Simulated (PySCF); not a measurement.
# One shape, several levels: doublet [C3H4]+

We compute a comparison of 6 runs (U-revPBE/aug-cc-pVDZ, UM06-L/aug-cc-pVDZ, UPBE0/aug-cc-pVDZ, USVWN5/aug-cc-pVDZ, UTPSS/aug-cc-pVDZ, UCCSD(T)/aug-cc-pVDZ) of doublet [C3H4]+. The job is set up through a Python script.

The results are computed with PySCF 2.14.0.

### 1 The molecule

The species is [C3H4]+ (7 atoms), meant as a doublet with charge +1. SMILES of the parent species: `C1=CC1`. Geometry: relaxed at PBE0-D4/def2-TZVP. That shape belongs to the parent species and isn't relaxed for this state.

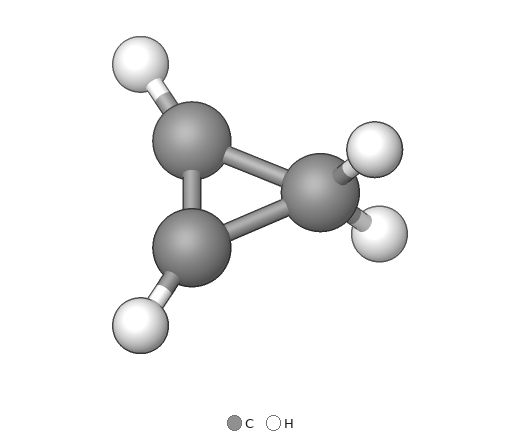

Viewed from a chosen angle; carbon grey, hydrogen white.

### 2 The energy at U-revPBE/aug-cc-pVDZ (run 1)

input.py

```python
from pyscf import gto, dft

mol = gto.M(
    atom='''
C     -1.421244    -0.469654    -0.711803
C      0.406234     1.055299    -1.211806
C      0.644586    -0.371917     1.221595
H     -3.203256    -1.306783    -1.222804
H      1.267364     2.423763    -2.446005
H      0.322085     0.600971     3.009464
H      1.984231    -1.931678     1.361340
''',
    verbose=3,
    charge=1,
    spin=1,
    max_memory=1860,
    basis='aug-cc-pvdz',
    unit='bohr',
)

myscf = dft.UKS(mol)
myscf.xc = 'revpbe'
myscf.grids.level = 5
myscf.conv_tol = 1e-10
myscf.kernel()
if not myscf.converged:
    myscf = myscf.newton().run(myscf.mo_coeff, myscf.mo_occ)

e_final = myscf.e_tot
print('E = %.10f Eh' % e_final)
```

Launch:

```bash
$ OMP_NUM_THREADS=1 python input.py
```

Standard output:

```text
WARN: HOMO -0.297510232913777 >= LUMO -0.297510232913778

converged SCF energy = -116.248441437683  <S^2> = 0.75215343  2S+1 = 2.0021523
E = -116.2484414377 Eh
```

Run time: 28 s. Hardware: 1 thread of Arm Neoverse V1, shared host; peak memory 0.54 GiB.

### 3 The energy at UM06-L/aug-cc-pVDZ (run 2)

run.py

```python
from pyscf import gto, dft

mol = gto.M(
    atom='''
C       -0.752090      -0.248530      -0.376670
C        0.214970       0.558440      -0.641260
C        0.341100      -0.196810       0.646440
H       -1.695090      -0.691520      -0.647080
H        0.670660       1.282600      -1.294370
H        0.170440       0.318020       1.592540
H        1.050010      -1.022200       0.720390
''',
    max_memory=1860,
    charge=1,
    spin=1,
    basis='aug-cc-pvdz',
    verbose=4,
)

ks = dft.UKS(mol)
ks.xc = 'm06-l'
ks.grids.level = 5
ks.conv_tol = 1e-10
ks.kernel()
if not ks.converged:
    ks = ks.newton().run(ks.mo_coeff, ks.mo_occ)

e_tot = ks.e_tot
print(f'total energy: {e_tot:.8f} hartree')
```

Launch:

```bash
$ OMP_NUM_THREADS=1 python run.py
```

Standard output:

```text
PySCF version 2.14.0

[... 56 lines left out ...]
WARN: HOMO -0.308882466687439 >= LUMO -0.308882466687438
[... 42 lines left out ...]
converged SCF energy = -116.263352410314  <S^2> = 0.7536546  2S+1 = 2.0036513
total energy: -116.26335241 hartree
```

It took 75 s on 1 thread of Arm Neoverse V1, shared host; peak memory 0.6 GiB.

Runs 3 to 5 aren't shown in full; the table further down has their settings and results.

### 4 The energy at UCCSD(T)/aug-cc-pVDZ (run 6)

job.py

```python
from pyscf import gto, scf, cc

mol = gto.M(
    atom='''
C     -0.752090    -0.248530    -0.376670
C      0.214970     0.558440    -0.641260
C      0.341100    -0.196810     0.646440
H     -1.695090    -0.691520    -0.647080
H      0.670660     1.282600    -1.294370
H      0.170440     0.318020     1.592540
H      1.050010    -1.022200     0.720390
''',
    max_memory=1860,
    verbose=4,
    spin=1,
    basis='aug-cc-pvdz',
    charge=1,
)

calc0 = scf.UHF(mol)
calc0.conv_tol = 1e-10
calc0.kernel()
if not calc0.converged:
    calc0 = calc0.newton().run(calc0.mo_coeff, calc0.mo_occ)

mycc = cc.CCSD(calc0, frozen=3)
mycc.kernel()
e_t = mycc.ccsd_t()
energy = mycc.e_tot + e_t
print('E(%s) = %.9f' % ('CCSD(T)', energy))
```

Launch:

```bash
$ OMP_NUM_THREADS=1 python job.py
```

Standard output:

```text
PySCF version 2.14.0

[... 99 lines left out ...]
converged SCF energy = -115.523504528967  <S^2> = 0.75971818  2S+1 = 2.0096947
[... 12 lines left out ...]
Init t2, MP2 energy = -0.35630884888078
[... 15 lines left out ...]
UCCSD converged
[... 2 lines left out ...]
E(CCSD(T)) = -115.932530164
```

It took 3.7 min on 1 thread of Arm Neoverse V1, shared host; peak memory 4.8 GiB.

### 5 Overview of the runs

| run | level | integration grid | frozen core orbitals | energy (Eh) | HOMO energy (eV) | LUMO energy (eV) | ⟨S²⟩ | wall time |
| --- | --- | --- | --- | --- | --- | --- | --- | --- |
| 1 | U-revPBE/aug-cc-pVDZ | 5 | – | -116.248441 | -14.54 | -13.26 | 0.752 | 28 s |
| 2 | UM06-L/aug-cc-pVDZ | 5 | – | -116.263352 | -14.70 | -13.01 | 0.754 | 75 s |
| 3 | UPBE0/aug-cc-pVDZ | 5 | – | -116.129449 | -15.87 | -12.19 | 0.753 | 32 s |
| 4 | USVWN5/aug-cc-pVDZ | 5 | – | -115.161388 | -14.54 | -13.64 | 0.751 | 19 s |
| 5 | UTPSS/aug-cc-pVDZ | 5 | – | -116.303270 | -14.67 | -13.16 | 0.753 | 74 s |
| 6 | UCCSD(T)/aug-cc-pVDZ | – | 3 | -115.932530 | -18.91 | -7.39 | 0.760 | 3.7 min |

### 6 Summary of results

| quantity | value |
| --- | --- |
| run 6: total energy | -115.93253 Eh |
| run 6: HOMO energy (Hartree–Fock orbitals) (highest over α and β) | -18.91 eV |
| run 6: LUMO energy (Hartree–Fock orbitals) (lowest over α and β) | -7.39 eV |
| run 6: correlation energy (3 core orbitals frozen) | -409.0 mEh |
| run 6: (T) correction | -14.59 mEh |
| run 6: ⟨S²⟩ of the reference determinant | 0.760 |
| run 6: T1 diagnostic | 0.024 |

**Reading.** Totals of different functionals can't be ranked against each other. All runs together took 7.5 min, the longest 3.7 min.
